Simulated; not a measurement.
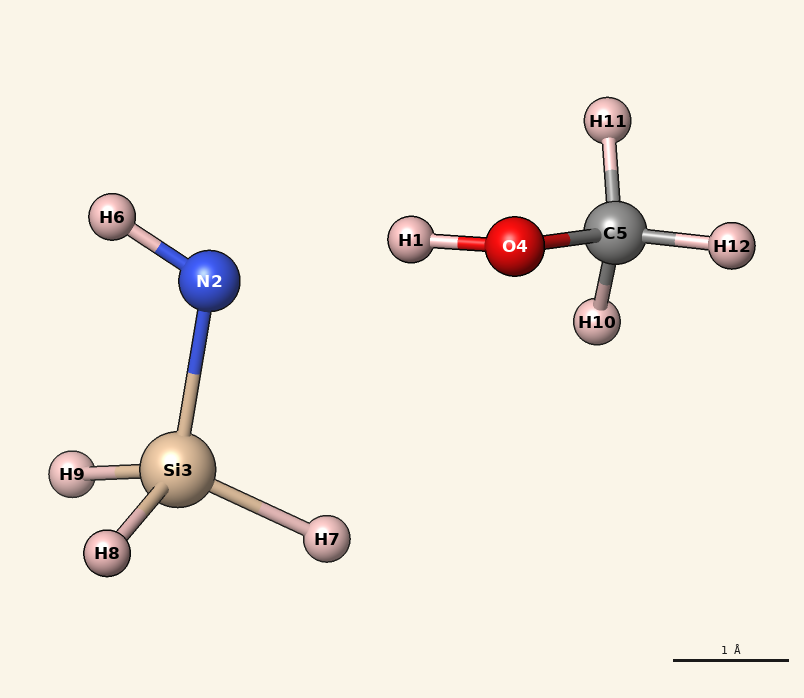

The species is neutral and a spin doublet. The computed structure is the end point of a PBE0-D4/def2-TZVP optimisation.

Which hydrogen bonds does the structure hold? Count O, N, F, S and Cl donors.

```tsv
D–H···A	D–H (Å)	H···A (Å)	angle (°)	kind
O4–H1···N2	0.97	1.96	165	intermolecular
```

Time and hardware: the PBE0-D4/def2-TZVP run behind this (12 atoms in its input) took 78 s of wall time on 8 threads of AMD EPYC 9R45. The host was shared with other jobs. The program was a development build.
